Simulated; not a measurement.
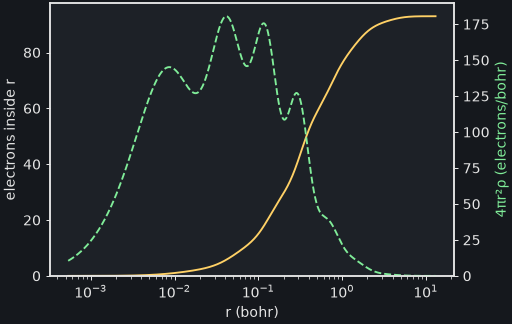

A free Np atom in the configuration [Rn] 5f4 6d1 7s2 (5f5/2: 4, 6d3/2: 1). All numbers are computed, not measured: Dirac Kohn-Sham, PBE, spin-unpolarised, spherical densities, finite nucleus (the in-house radial solver).

The plot shows the number of electrons inside radius r (solid) and the radial density 4πr²ρ (dashed).

Question: What does the plot show?

Answer: The count levels off at 93 electrons. Half of them lie within 0.341 bohr, 90 % within 1.51 bohr and 99 % within 4.33 bohr. The radial density has minima at 0.0177, 0.0731 and 0.205 bohr, where the count stands at 2.1, 10.9 and 30.2; these part the shells that the density resolves.

The run behind this took 5.5 s on one thread (processor not recorded).
